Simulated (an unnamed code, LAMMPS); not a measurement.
# Liquid (K,Li)2CO3 at 900 K (96 atoms): cost and accuracy of settings, part 3 of 3

Aim: see how far forces, energy, pressure and gap of liquid (K,Li)2CO3 at 900 K (96 atoms) move when the settings change, and what each change costs. A setting counts as converged where the r.m.s. difference of forces stays under 1 % of the r.m.s. force.

unnamed code; Kohn-Sham DFT, PBE, PAW (set soft_2), plane waves.

The cell: 16 C, 48 O, 12 K and 20 Li. The network of bonds at the start is that of the classical potential that made the cell. Only the Γ point is sampled, in a cell whose shortest periodic width is 11 Å.

So far. Step 6 (Cutoff 600 eV): Forces differ from the reference by 3.6 meV/Å r.m.s., 0.16 % of their size, well within a tolerance of 1 %; the energy by -4.0 meV/atom. It took 33 s and 9 cycles; the reference's time can't be set against it, since the two runs asked for unlike analyses. Step 7 (Functional PBEsol): Forces differ from the reference by 113 meV/Å r.m.s., 4.9 % of their size; the pressure by -1.9 GPa and the gap by -0.025 eV.

### 9. What the reference run shows (continued)

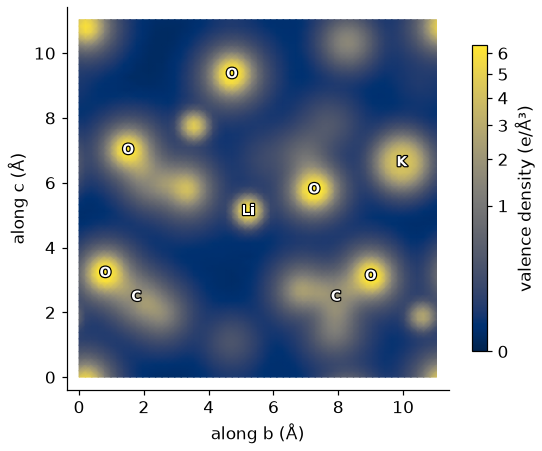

Valence density in the bc plane at fractional x = 0.559, with atoms of O and C and K and Li within 0.2 Å of it. It is the smooth field of the valence electrons, not physical close to the nuclei. The colour scale is stretched toward low values.

Mean Löwdin charges: C +0.65, K +0.85, Li +0.77, O -0.65 e (they miss 0.94 % of the electrons, so they add up to more than the cell's charge).

### 10. Structure statistics

These statistics describe the geometry on which the runs were made.

Density 1.94 g/cm³, 13.98 Å³ an atom.

Pair distribution functions g(r), in bins of 0.2 Å:

| r (Å) | total | O-O | O-Li | O-C | O-K | Li-Li | Li-C |
| --- | --- | --- | --- | --- | --- | --- | --- |
| 1.10 | 0.34 | 0.00 | 0.00 | 2.02 | 0.00 | 0.00 | 0.00 |
| 1.30 | 3.20 | 0.00 | 0.00 | 19.18 | 0.00 | 0.00 | 0.00 |
| 1.50 | 0.00 | 0.00 | 0.00 | 0.00 | 0.00 | 0.00 | 0.00 |
| 1.70 | 0.00 | 0.00 | 0.00 | 0.00 | 0.00 | 0.00 | 0.00 |
| 1.90 | 0.71 | 0.00 | 3.39 | 0.00 | 0.00 | 0.00 | 0.00 |
| 2.10 | 1.85 | 3.11 | 5.05 | 0.00 | 0.00 | 0.00 | 0.35 |
| 2.30 | 0.94 | 1.63 | 1.59 | 0.00 | 0.00 | 0.00 | 2.86 |
| 2.50 | 0.52 | 0.00 | 0.90 | 0.00 | 0.73 | 0.44 | 3.19 |
| 2.70 | 0.79 | 0.12 | 0.84 | 0.00 | 2.54 | 1.46 | 2.26 |
| 2.90 | 0.92 | 0.56 | 0.52 | 0.08 | 1.89 | 3.16 | 2.94 |
| 3.10 | 0.98 | 1.29 | 0.46 | 0.14 | 2.12 | 1.40 | 1.56 |
| 3.30 | 1.16 | 1.33 | 0.76 | 0.83 | 1.37 | 0.72 | 1.69 |
| 3.50 | 1.05 | 0.98 | 1.17 | 1.17 | 0.60 | 0.64 | 0.82 |
| 3.70 | 0.99 | 0.71 | 1.01 | 0.71 | 1.49 | 1.58 | 0.24 |
| 3.90 | 1.13 | 1.04 | 1.13 | 1.83 | 0.80 | 0.87 | 0.22 |
| 4.10 | 0.97 | 0.92 | 0.82 | 1.58 | 0.72 | 1.12 | 0.39 |
| 4.30 | 1.08 | 1.10 | 1.15 | 1.21 | 0.65 | 0.72 | 0.36 |
| 4.50 | 0.99 | 1.15 | 0.60 | 1.24 | 1.29 | 1.17 | 0.57 |
| 4.70 | 0.83 | 0.84 | 0.93 | 0.82 | 0.76 | 0.48 | 0.30 |
| 4.90 | 0.87 | 1.21 | 0.76 | 0.96 | 0.70 | 0.44 | 0.76 |
| 5.10 | 1.06 | 1.06 | 0.98 | 1.23 | 1.03 | 0.82 | 0.97 |
| 5.30 | 0.96 | 1.18 | 0.81 | 0.92 | 0.89 | 1.04 | 1.07 |

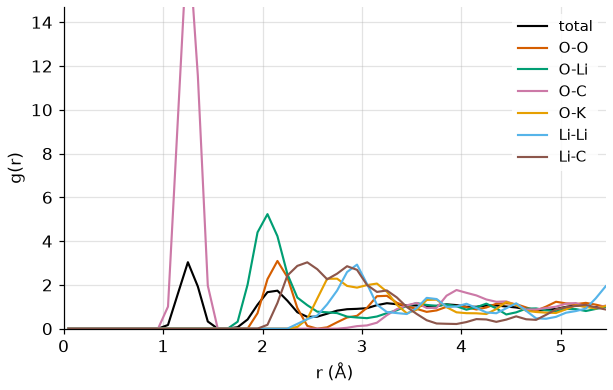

Pair distribution functions, lightly smoothed, with peaks cut at 14.

Local excerpt of 10 atoms (numbers count through the whole input) about O59, which bears the longest force; x, y, z are measured from there.

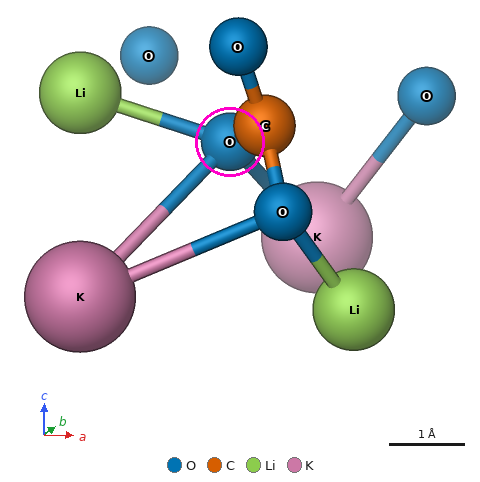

The atoms of the table, within 3.3 Å (arrows a, b, c point along x, y, z); some may hide others; the central atom is ringed.

| atom | x | y | z | distance (Å) | Löwdin charge (e) | Fx | Fy | Fz (eV/Å) |
| --- | --- | --- | --- | --- | --- | --- | --- | --- |
| O59 | 0.00 | 0.00 | 0.00 | 0.00 | -0.58 | -5.95 | 8.33 | -2.35 |
| C57 | 0.73 | -0.83 | 0.43 | 1.18 | 0.64 | -1.49 | -4.11 | -2.29 |
| O60 | 1.19 | -1.50 | -0.58 | 2.00 | -0.72 | 4.12 | -2.85 | -0.55 |
| O58 | 0.49 | -1.24 | 1.58 | 2.07 | -0.64 | 2.02 | -2.12 | 4.51 |
| Li78 | -1.95 | -0.44 | 0.64 | 2.10 | 0.81 | 0.52 | 0.89 | 0.02 |
| Li81 | 1.85 | -0.42 | -2.09 | 2.82 | 0.76 | 0.20 | -0.15 | -0.02 |
| O22 | -1.77 | 2.15 | 0.63 | 2.86 | -0.65 | -4.88 | -4.00 | -5.68 |
| O35 | 2.07 | 2.22 | 0.30 | 3.05 | -0.60 | -4.96 | -0.02 | -2.85 |
| K75 | -1.45 | -2.13 | -1.77 | 3.13 | 0.84 | -0.08 | 0.10 | -0.64 |
| K74 | 0.41 | 2.68 | -1.82 | 3.26 | 0.83 | 0.36 | -0.71 | 0.43 |

### 11. Summary of results

```
free energy per atom                             : -560.7934 eV/atom
pressure                                         : 7.671 GPa
r.m.s. force component                           : 2.284 eV/Å
gap (highest filled to lowest empty level) : 2.582 eV
wall time of the 5 DFT runs                      : 6 min
```

What this shows: Tightening the reference moves its forces by 0.16 % with a cutoff of 600 eV, within the tolerance. No finished run tests a denser k-mesh on its own, so convergence there is open. Of the other numerical variants, support functions medium (0.27 %) stays within 1 % of the reference. Among the changes of functional, dispersion, potentials or spin set against this reference, functional PBEsol moves the forces most, by 113 meV/Å r.m.s. (4.9 %). At 96 atoms the run with support functions medium takes roughly 11 times the time of plane waves (whose run also made extra analyses, so the like-for-like ratio is larger), in 15 SCF cycles against 9. In energy the support functions at preset levels lie below plane waves at 420 eV. Their grid holds more waves than that cutoff, so part of the difference is likely the reference's own basis error.

The highest filled and lowest empty levels differ by 2.58 eV (at Γ alone); a semilocal functional tends to put such gaps too low. In a disordered cell it changes from sample to sample and from frame to frame.

What to keep in mind: The force components of 2.3 eV/Å r.m.s. reflect the temperature of the frame as well as the gap between the generating potential and DFT. The stress is far from hydrostatic: its diagonal is 6.8, 10.6, 5.7 GPa, compression counted positive. The pressure of 7.7 GPa is that of one thermal frame, in which the classical model's bond lengths enter as well as the volume, without the kinetic term.

Measured cost of this study's runs, whether or not they are used above (K3Li5C4O12, 96 atoms), on shared hosts:

| program | run | level | k-mesh | cutoff | hardware | wall time |
| --- | --- | --- | --- | --- | --- | --- |
| unnamed code | SCF and DOS | PBE | 1×1×1 | 420 eV | 4 threads of Arm Neoverse V1 | 23 s |
| unnamed code | SCF and DOS | PBE, medium-accuracy support functions | 1×1×1 | 464 eV | 4 threads of Arm Neoverse V1 | 4.3 min |
| unnamed code | SCF and DOS | revPBE | 1×1×1 | 420 eV | 4 threads of Arm Neoverse V1 | 21 s |
| unnamed code | SCF and DOS | PBE | 1×1×1 | 600 eV | 4 threads of Arm Neoverse V1 | 33 s |
| unnamed code | SCF and DOS | PBEsol | 1×1×1 | 420 eV | 4 threads of Arm Neoverse V1 | 21 s |

[Logs are printed without paths, hosts, clocks, repeated set-up lines and the standing remarks that a program may print on its own settings, such as how far it seeks lower states.]

[Hosts, paths, dates, database ids (printed as entryN), source tags and the programs' standing remarks are cut or masked in the printed files.]
